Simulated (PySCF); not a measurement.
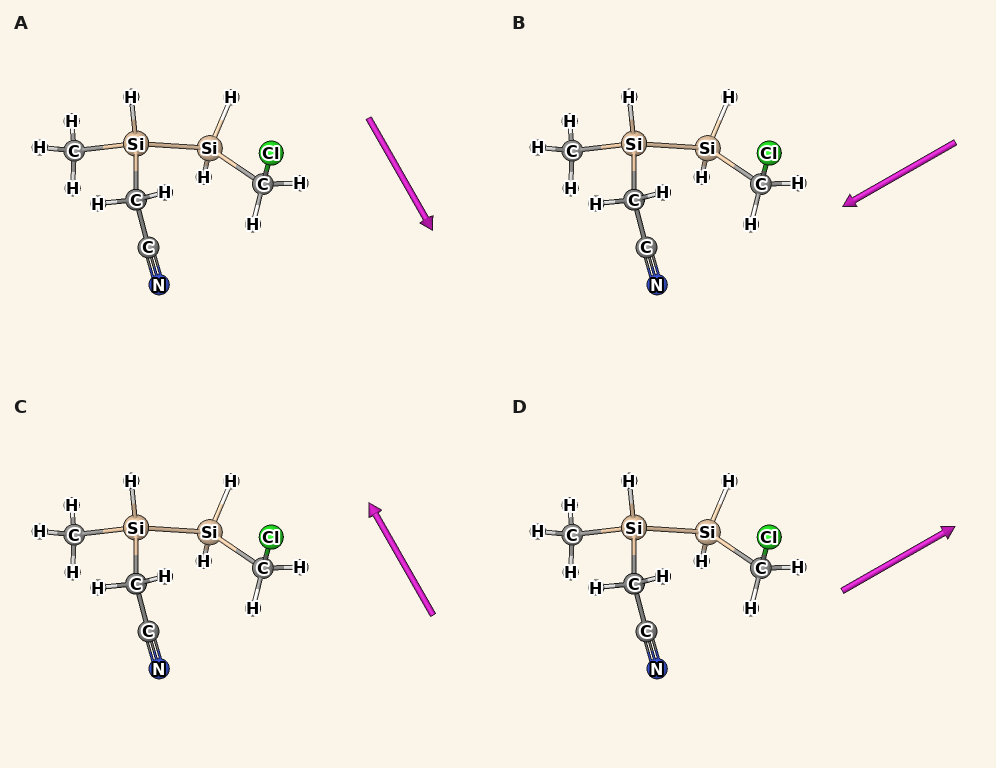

The same molecule four times, each with an arrow. The computed structure is the end point of a GFN2-xTB optimisation. No frequency run is at hand to confirm it as a minimum. Method: PBE0/pcSseg-1, gas phase (PySCF 2.14.0).

> Which arrow points along the dipole moment, from the negative to the positive end?

C. The dipole moment is 3.04 D.

The geometry is semi-empirical. Around Si such bond lengths and angles can be off by a tenth of an ångström or more and by several degrees, and values that hang on the shape move with them.

Timing: the PBE0/pcSseg-1 NMR shielding run behind this (18 atoms in its input) took 93 s of wall time on one thread of AMD EPYC, with a peak memory of 0.94 GiB. The host was shared with other jobs, which can slow a run.
